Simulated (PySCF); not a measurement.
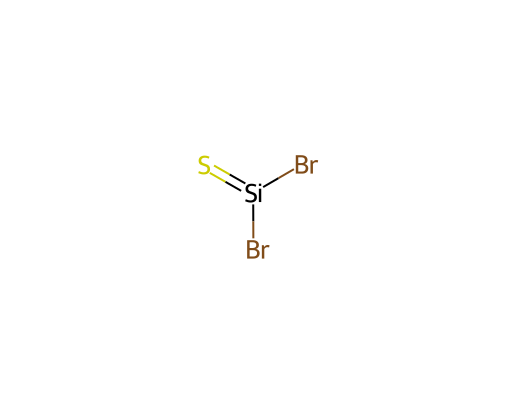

A structural formula.

> Give its SMILES.

S=[Si](Br)Br

> Give the formula, hydrogens included.

SiSBr2.

> An optimisation with PBE/def2-SVP gave a structure of which point group?

C2v.

More results for the same structure follow; atom numbers are the same in all pictures, views and colours differ. The geometry was computed by an optimisation with PBE/def2-SVP.

### Shape

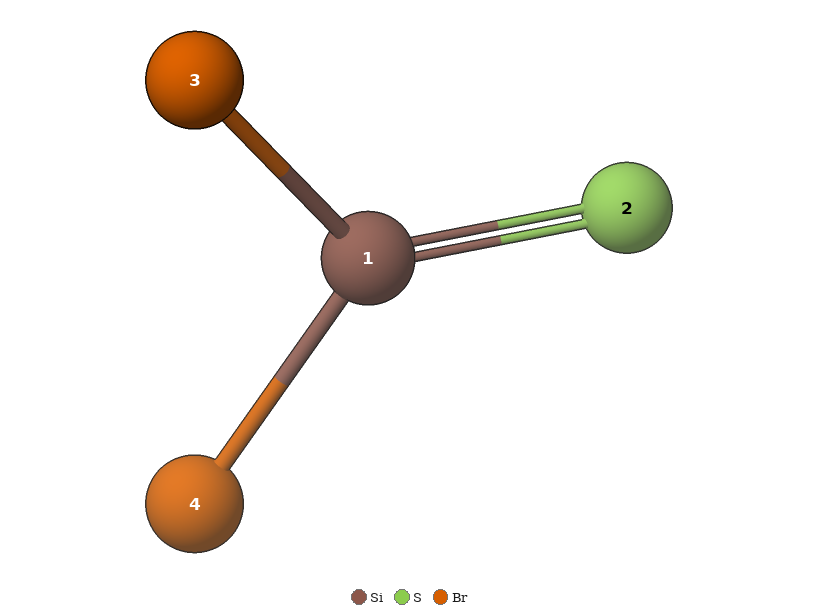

> What is the geometry at Si1?

Si1 has 3 neighbours (S2 at 1.96, Br3 at 2.22, Br4 at 2.22 Å); the arrangement is trigonal planar.

### Dipole moment

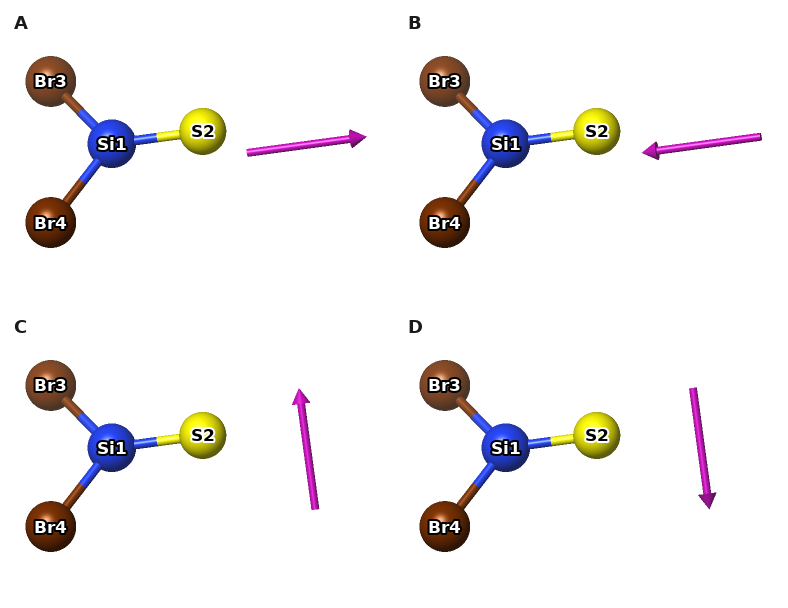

The same molecule four times, each with an arrow. Properties computed with RKS-based PBE, Si def2-SVP, S def2-SVP, Br def2-SVP; non-relativistic; density fitting (PySCF 2.14.0).

> Which arrow points along the dipole moment, from the negative to the positive end?

B. The dipole moment is 1.77 D; it points from the side of S2 to the side of Br3, Br4 (the outermost atoms at the two ends).

### Charges

The questions are on Mulliken charges. Method: RKS-based PBE, Si def2-SVP, S def2-SVP, Br def2-SVP; non-relativistic; density fitting (PySCF 2.14.0).

List the Mulliken charges.

```json
{"atom": "Si1", "value (e)": "0.42"}
{"atom": "S2", "value (e)": "−0.19"}
{"atom": "Br3", "value (e)": "−0.12"}
{"atom": "Br4", "value (e)": "−0.12"}
```

### Vibrations

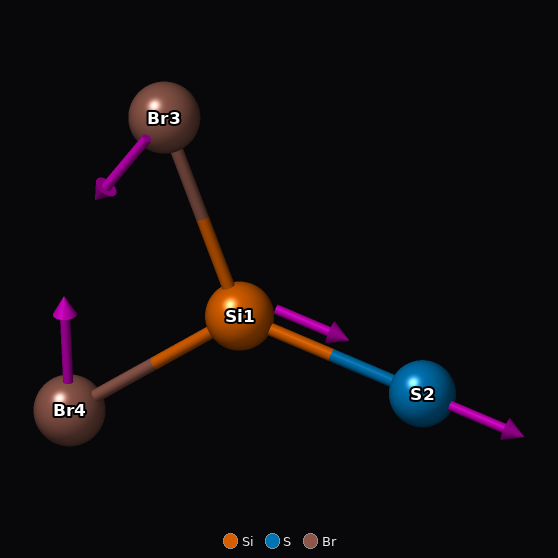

The arrows show one normal mode. Harmonic vibrations computed with RKS-based PBE, Si def2-SVP, S def2-SVP, Br def2-SVP; non-relativistic; density fitting (PySCF 2.14.0) at a stationary point of the same level.

> Describe the motion.

Mostly Br–Si–Br bending.

> At what wavenumber does it lie?

119 cm⁻¹, symmetry a1 in C2v, infrared intensity 0.5 km/mol; it is mode 1 of 6 counted from the lowest.

Mulliken values depend strongly on the basis set and can even reverse the polarity of a bond.

Run time: the PySCF run behind this (4 atoms in its input) took 67 s of wall time on 2 threads of Arm Neoverse N1. The host was shared with other jobs.
